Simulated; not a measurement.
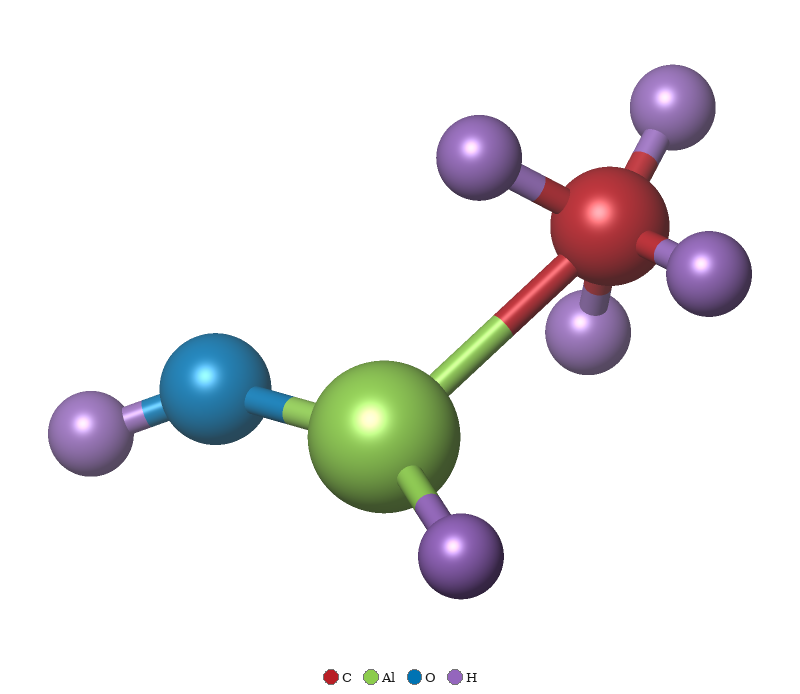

Charge +1, singlet. The computed structure is the end point of a PBE0-D4/def2-TZVP optimisation. No frequency run is at hand to confirm it as a minimum. Method: RKS r2SCAN-D4/def2-TZVPP.

What does the calculation give?

The species is CH6AlO(+).
- dispersion correction: −2.2 kJ/mol

Time and hardware: the r2SCAN-D4/def2-TZVPP run behind this (9 atoms in its input) took 3 s (wall time) on 2 threads of Arm Neoverse V2. The host was shared, and the program was a development build.
